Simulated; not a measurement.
**Single-point calculation, with input and output: Rh2Se**

The run: single-point calculation of Rh2Se (Fd-3m, 6 atoms in the cell). Method and program: DFT, r2SCAN, plane waves, norm-conserving potentials, no spin polarisation.

The structure is a generated one, with these elements put on the sites of a known structure type; it need not be a known phase. Figures and captions count atoms from 1; the log counts them from 0 in places.

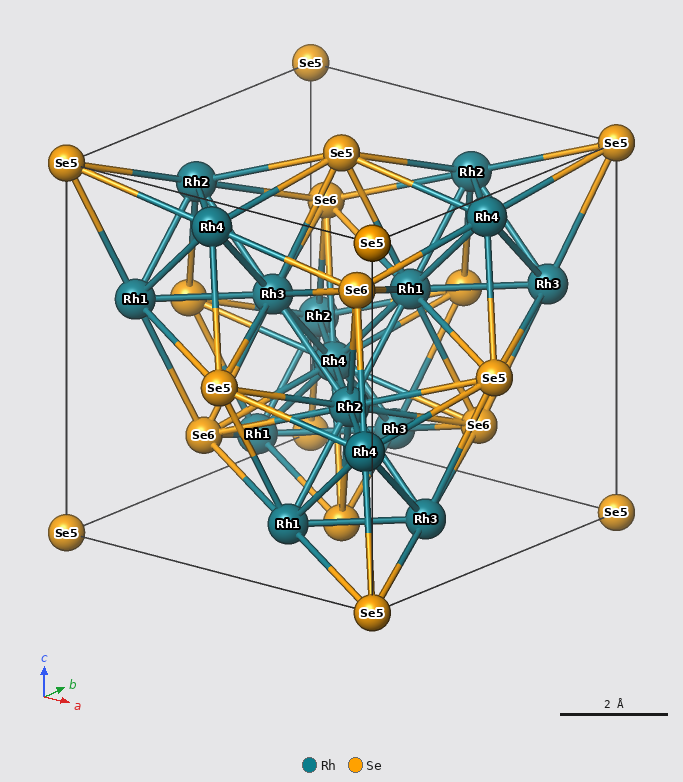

*The structure as given in the input (ball-and-stick view of the cell 4 times as large as that of the calculation, set on its symmetry axes, seen at an oblique angle; atoms are numbered from 1 in the order of the input).*

## The input
```yaml
crystal:
  lattice:
    - [0.0, 3.676439, 3.676439]
    - [3.676439, 0.0, 3.676439]
    - [3.676439, 3.676439, 0.0]
  atoms:
    - { symbol: Rh, position: [0.625, 0.625, 0.625] }
    - { symbol: Rh, position: [0.125, 0.625, 0.625] }
    - { symbol: Rh, position: [0.625, 0.625, 0.125] }
    - { symbol: Rh, position: [0.625, 0.125, 0.625] }
    - { symbol: Se, position: [0.0, 0.0, 0.0] }
    - { symbol: Se, position: [0.25, 0.25, 0.25] }
  symmetry: { tolerance: 0.0003 }
kpoints:
  mp_grid: { grid: [4, 4, 4], shift: [0, 0, 0] }
magnetization:
  spin_polarized: false
scf:
  occupations: { method: cold, width: 0.0432 }
hamiltonian:
  pseudopotentials: { kind: nc, accuracy: standard }
  xc: r2scan
basis:
  ecutwfc: 500
output:
  forces: true
  stress: true
  eigenvalues: true
```

Hardware: 1 thread of an Arm (aarch64) CPU, shared host.

Launched with:
```bash
dft run input.yaml --threads 1 --pin off --max-ram 2560MiB --backend cpu --events-out ev --progress --plain --runs-dir out
```

## The program's output
```
Warning: basis.ecutwfc = 500 eV is below the records' recommended 1197.300995 eV, and the density's cutoff is lower with it unless basis.ecutrho_ratio is high enough to keep the records' density cutoff: compare with a run at a higher cutoff
Warning: hamiltonian.xc reads the kinetic-energy density τ on the library's norm-conserving files, and those of Rh, Se were made for PBE. This build holds files of Rh, Se that were made for r²SCAN, which a deck under this functional can read where it names no table (hamiltonian.pseudopotentials.accuracy or source), types no xc_functional and has no exact exchange, max_exx_coeff or level of output.embedding that keeps them out. To compare such runs, type hamiltonian.pseudopotentials: {kind: paw, frozen_core: stored} on both or, where PAW refuses one, {kind: nc, accuracy: standard}
Engine: dft, aarch64-unknown-linux-gnu
Pseudopotentials: kind: nc
Pseudopotential: Rh, nc, valence charge 17, recommended cutoff 1197.300995 eV (normal), Rh.nc.paw (PseudoDojo's, or run here from an input of PseudoDojo's; its table is named by hamiltonian.pseudopotentials.accuracy)
Pseudopotential: Se, nc, valence charge 16, recommended cutoff 1170.089609 eV (normal), Se.nc.paw (PseudoDojo's, or run here from an input of PseudoDojo's; its table is named by hamiltonian.pseudopotentials.accuracy)
Functional definition: r2SCAN
  parameter k0 = 0.174
  parameter k1 = 0.065
  parameter a1 = 4.9479
  exchange = r2scan_x(k0 = k0, k1 = k1, a1 = a1)
  correlation = r2scan_c
Crystal: 6 atoms, lattice volume = 99.383 Å³
Basis set: ecut = 500 eV, 2565 PW (Γ), exchange–correlation on 160×160×160 points (64 copies of the dense FFT grid, shifted against one another)
Bands: 60, of which v1, the nominal top of the filled ones, is band 50 counted from 1 (49 counted from 0)
Symmetry: 48 space group operations
Space group: Fd-3m (ITA 227), of the structure as read, at distance tolerance 1.4e-3 Å
k-points: 8 of 64
Non-local potential: Rh, projectors of the file, l = 0: 2, l = 1: 2, l = 2: 2
Non-local potential: Se, projectors of the file, l = 0: 2, l = 1: 2, l = 2: 2
Initial density: superposition of atomic densities (chi_scale 0.1, normalization cell, long waves kept (reshape's long-wave potential 0.00 eV rms))
Initial wavefunctions: pseudopotential atomic-orbital guess
Functional: x = r2scan, c = r2scan; τ floored in thin density (d = 2e-4 eV/Å³)
SCF iter   1: F=—  HF=-19343.964416 eV  |F-HF|=—  |Δ(HF+E_count)|=         —  Δρ=4.24e-1  dr2=4.77e1  dr2_τ=9.93e2  ethr=3.10e-3  ⟨swp⟩=5.6  Hψ=1873  notcnv=0
preconditioner: auto → Resta (q_TF=auto, 2.731 Å⁻¹)  ε∞=13.8  [insulator: Δε(μ)=0.042 eV  Ē_g=7.219 eV  σ=0.043 eV  W_gap=0.64  n_scr=26 (ndim 8)  ℏωp=25.8 eV  f_vac=0.000  D(μ)=30.88/eV (n_scr^D=724)  ε∞_Penn≈13.8]
SCF iter   2: F=—  HF=-19326.712572 eV  |F-HF|=—  |Δ(HF+E_count)|=    1.73e1  S|Δr|=    0.00e0  Δρ=2.21e-1  dr2=1.16e1  dr2_τ=1.96e1  ethr=3.10e-3  ⟨swp⟩=3.0  Hψ=915  notcnv=0  defer=30
SCF iter   3: F=—  HF=-19321.300202 eV  |F-HF|=—  |Δ(HF+E_count)|=    5.41e0  S|Δr|=    0.00e0  Δρ=1.50e-2  dr2=1.03e-1  dr2_τ=1.32e0  ethr=3.10e-3  ⟨swp⟩=3.0  Hψ=850  notcnv=0  defer=30
SCF iter   4: F=—  HF=-19321.292644 eV  |F-HF|=—  |Δ(HF+E_count)|=   7.56e-3  S|Δr|=    0.00e0  Δρ=6.12e-3  dr2=8.47e-2  dr2_τ=2.03e-2  ethr=1.03e-4  ⟨swp⟩=2.4  Hψ=807  notcnv=0  defer=30
SCF iter   5: F=—  HF=-19321.290486 eV  |F-HF|=—  |Δ(HF+E_count)|=   2.16e-3  S|Δr|=    0.00e0  Δρ=7.22e-3  dr2=6.88e-2  dr2_τ=9.26e-2  ethr=8.47e-5  ⟨swp⟩=2.0  Hψ=569  notcnv=0  defer=30
SCF iter   6: F=—  HF=-19321.286735 eV  |F-HF|=—  |Δ(HF+E_count)|=   3.75e-3  S|Δr|=    0.00e0  Δρ=3.26e-3  dr2=1.40e-2  dr2_τ=9.66e-3  ethr=6.88e-5  ⟨swp⟩=1.0  Hψ=476  notcnv=0  defer=30
SCF iter   7: F=—  HF=-19321.285860 eV  |F-HF|=—  |Δ(HF+E_count)|=   8.75e-4  S|Δr|=    0.00e0  Δρ=8.61e-4  dr2=1.09e-3  dr2_τ=5.45e-4  ethr=1.40e-5  ⟨swp⟩=1.0  Hψ=450  notcnv=0  defer=30
SCF iter   8: F=—  HF=-19321.285833 eV  |F-HF|=—  |Δ(HF+E_count)|=   2.71e-5  S|Δr|=    0.00e0  Δρ=2.04e-4  dr2=7.53e-5  dr2_τ=1.44e-5  ethr=1.09e-6  ⟨swp⟩=1.0  Hψ=450  notcnv=0  defer=30
SCF iter   9: F=—  HF=-19321.285811 eV  |F-HF|=—  |Δ(HF+E_count)|=   2.21e-5  S|Δr|=    0.00e0  Δρ=2.54e-5  dr2=5.62e-7  dr2_τ=5.22e-7  ethr=7.53e-8  ⟨swp⟩=1.6  Hψ=476  notcnv=0  defer=30
SCF iter  10: F=—  HF=-19321.285811 eV  |F-HF|=—  |Δ(HF+E_count)|=   3.23e-7  S|Δr|=    0.00e0  Δρ=8.13e-6  dr2=7.53e-8  dr2_τ=1.18e-7  ethr=1.00e-10  ⟨swp⟩=13.2  Hψ=2445  notcnv=0
SCF iter  11: F=-19321.285811 eV  HF=-19321.285811 eV  |F-HF|=3.31e-10  |Δ(HF+E_count)|=   1.59e-9  S|Δr|=    0.00e0  Δρ=1.02e-6  dr2=1.20e-9  dr2_τ=4.71e-9  ethr=7.53e-11  ⟨swp⟩=4.0  Hψ=1371  notcnv=0
SCF 1 converged in 11 iterations: F = -19321.285811 eV  dr2 = 1.20e-9
```

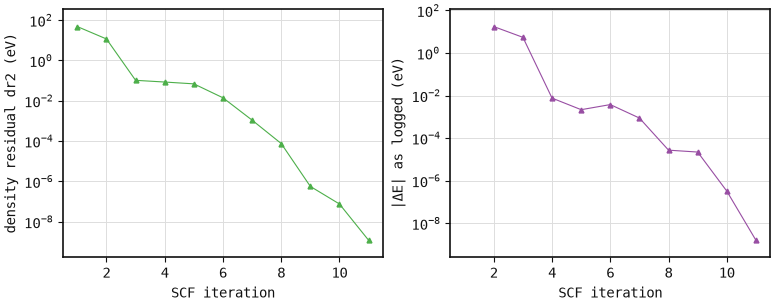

*Convergence of the self-consistent field: density residual dr2 and size of the energy change against the SCF iteration.*

The residual falls at every step.

```
SCF converged after 11 iterations
Stability not checked: this state was not tested for a lower state beside it, because cold or Methfessel-Paxton smearing, or corrected tetrahedra, fill the levels in a way that the test cannot read (fill_not_monotonic; see scf.lower_state_search)
Free energy (F): -19321.285811 eV
Harris-Foulkes:  -19321.285811 eV  (|F-HF|=3.31e-10)
Internal energy: -19321.272681 eV  (E = F + TS)
E sigma→0 (E₀):  -19321.281434 eV
Entropy (-TS):   -0.013131 eV (-2.188 meV/atom)
Fermi energy:    17.208831 eV
--- Per-component energies (eV) ---
  E_band       = -1240.383465
  E_kinetic    = 7953.540926
  E_local      = -12638.328270  (includes V_loc(G=0)·N_el)
  E_nonlocal   = -1568.685677
  E_hartree    = 3858.644619
  E_xc         = -3504.429513
  E_vxc        = -2923.367075  (∫ρ·V_xc dr)
  E_vtau       = 219.165814  (kinetic-family band-sum trace: ∫τ·v_τ [+ j·A + Jᵃ·Aᵃ] dr)
  E_ewald      = -13422.014765
  E_smearing   = -0.013131  (= −TS)
  E_closure    = -0.000000  (closes the sum)
  Σ components = -19321.285811   (vs F -19321.285811, Δ=0.00e0)
--- Forces (eV/Å), atoms counted from 1 ---
  atom   1  Rh     0.00000000    -0.00000000     0.00000000
  atom   2  Rh     0.00000000    -0.00000000    -0.00000000
  atom   3  Rh     0.00000000    -0.00000000    -0.00000000
  atom   4  Rh     0.00000000    -0.00000000    -0.00000000
  atom   5  Se    -0.00000000     0.00000000    -0.00000000
  atom   6  Se    -0.00000000    -0.00000000     0.00000000
  max |Σ_I F_I| component: 1.11e-16 eV/Å
--- Stress (GPa, compression-positive) ---
       -4.142482       0.000000       0.000000
        0.000000      -4.142482      -0.000000
       -0.000000       0.000000      -4.142482
  P = ⅓ Tr σ = -4.1425 GPa (-41.425 kbar)
--- Band table (eV; the first three rows and the last of 8) ---
  k-point 0: bands = ["-63.8156", "-63.4345", "-63.4345", "-63.4345", "-32.3581", "-31.7900", "-31.7900", "-31.7900", "-31.6271", "-31.6271", "-31.5347", "-31.5347", "-31.5347", "-31.5323", "-31.5323", "-31.3234", "-31.3234", "-31.3234", "-31.2315", "-31.2315", "-31.2315", "-31.1905", "-31.1905", "-30.7508", "-30.7508", "-30.7508", "1.4119", "3.4827", "10.2397", "11.2572", "11.2572", "11.2572", "12.4791", "12.4791", "12.4791", "13.2077", "13.2077", "14.3488", "14.3488", "14.3488", "15.8594", "16.6139", "16.6139", "16.6139", "16.6295", "16.6295", "16.6295", "16.6799", "16.6799", "17.3544", "17.3544", "17.3544", "18.9105", "18.9105", "18.9105", "20.0398", "21.7613", "21.7613", "24.7199", "24.7199"]
  k-point 1: bands = ["-63.6094", "-63.4834", "-63.4463", "-63.4463", "-32.2842", "-31.7881", "-31.7565", "-31.7565", "-31.5115", "-31.5115", "-31.3919", "-31.3919", "-31.3910", "-31.3297", "-31.3297", "-31.2698", "-31.2698", "-31.2306", "-31.1280", "-31.1280", "-31.0511", "-30.9996", "-30.9996", "-30.8622", "-30.8085", "-30.8085", "1.6404", "3.1939", "10.6624", "11.5435", "11.5435", "11.7490", "12.2198", "12.6723", "12.6723", "13.3423", "13.3423", "13.6558", "14.2722", "14.2722", "15.7815", "16.1042", "16.1042", "16.5840", "16.6530", "16.6530", "16.6820", "16.7910", "16.7910", "17.1942", "17.1942", "17.9121", "17.9556", "17.9556", "18.8602", "19.6754", "22.9665", "22.9665", "23.1871", "24.7727"]
  k-point 2: bands = ["-63.4976", "-63.4484", "-63.4167", "-63.4167", "-32.1906", "-31.7902", "-31.7248", "-31.7248", "-31.4851", "-31.4453", "-31.4453", "-31.4133", "-31.4133", "-31.2847", "-31.2847", "-31.2632", "-31.2293", "-31.0683", "-31.0683", "-30.8747", "-30.8747", "-30.7399", "-30.4985", "-30.4985", "-30.2687", "-30.2687", "1.9671", "2.8281", "10.6832", "11.6254", "11.9722", "11.9722", "12.7626", "12.7626", "13.3100", "13.3100", "13.4335", "14.2448", "14.6750", "14.7904", "14.7904", "15.3492", "15.3492", "15.6005", "16.3587", "16.3587", "16.5949", "16.6475", "16.6475", "16.7392", "16.7392", "17.8025", "18.1178", "18.1178", "18.8580", "20.1018", "22.8871", "24.0669", "24.0669", "24.1264"]
  k-point 7: bands = ["-63.5064", "-63.5064", "-63.4128", "-63.4128", "-32.0077", "-32.0077", "-31.6565", "-31.6565", "-31.4908", "-31.4908", "-31.4312", "-31.4312", "-31.3357", "-31.3357", "-31.2966", "-31.2966", "-31.1594", "-31.1594", "-31.0046", "-31.0046", "-30.9816", "-30.9816", "-30.5732", "-30.5732", "-30.3678", "-30.3678", "2.3990", "2.3990", "11.1335", "11.1335", "12.6406", "12.6406", "12.7083", "12.7083", "13.2926", "13.2926", "13.8482", "13.8482", "14.3612", "14.3612", "15.2220", "15.2220", "15.4480", "15.4480", "15.5969", "15.5969", "16.3777", "16.3777", "17.2597", "17.2597", "17.3267", "17.3267", "17.6003", "17.6003", "19.0980", "19.0980", "23.2757", "23.2757", "25.3947", "25.3947"]
```

## Results in brief

| quantity | value |
| --- | --- |
| outcome | converged |
| space group (tolerance 0.01 Å) | Fd-3m (227) |
| electrons treated | 100 |
| free energy | −19321.2858 eV |
| Fermi energy | 17.209 eV |
| pressure | −4.14 GPa |
| largest force (length of the vector) | under 0.001 eV/Å |
| wall time | 9.8 s |
| peak memory | 0.5 GiB |

## Remarks

Settings chosen away from the usual ones: hamiltonian.pseudopotentials set to {"kind": "nc", "accuracy": "standard"} (from {"kind": "paw"}). Notes on the run: the cutoff is below the recommended one.
